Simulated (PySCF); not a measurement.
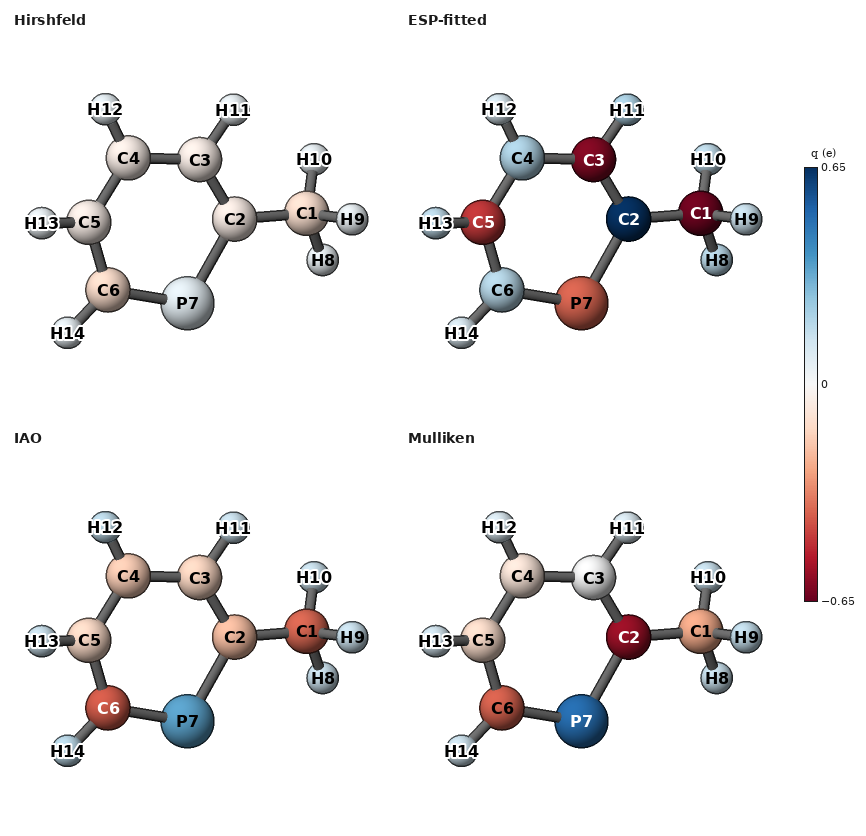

Atomic charges of one calculation by 4 schemes, on one colour scale. Geometry: a distorted geometry made from a computed GFN2-xTB structure, not a minimum. Level of theory: PBE0/pcSseg-1 (PySCF 2.14.0).

**Which scheme gives the most polar picture (largest mean size of the charges)?**

The ESP-fitted charges are the largest in size here, and the Hirshfeld charges the smallest.

**On which atom do the schemes disagree most?**

On C2 (from −0.56 to 0.64 e).

List the charges (e), one line for each set of equivalent atoms.

```
atom  Hirshfeld  ESP-fitted    IAO  Mulliken
  C1      −0.10       −0.63  −0.37     −0.24
  C2      −0.05        0.64  −0.19     −0.56
  C3      −0.04       −0.60  −0.13      0.00
  C4      −0.04        0.20  −0.16     −0.08
  C5      −0.05       −0.46  −0.12     −0.11
  C6      −0.11        0.18  −0.39     −0.38
  P7       0.07       −0.38   0.35      0.49
  H8       0.04        0.18   0.14      0.14
  H9       0.04        0.14   0.14      0.15
 H10       0.05        0.16   0.14      0.14
 H11       0.04        0.20   0.14      0.09
 H12       0.06        0.10   0.17      0.09
 H13       0.05        0.16   0.14      0.12
 H14       0.05        0.10   0.17      0.14
```

The PBE0/pcSseg-1 NMR shielding run behind this (14 atoms in its input) took 17 s on one thread of Arm Neoverse V1, with a peak memory of 0.73 GiB. The host was shared with other jobs, which can slow a run.
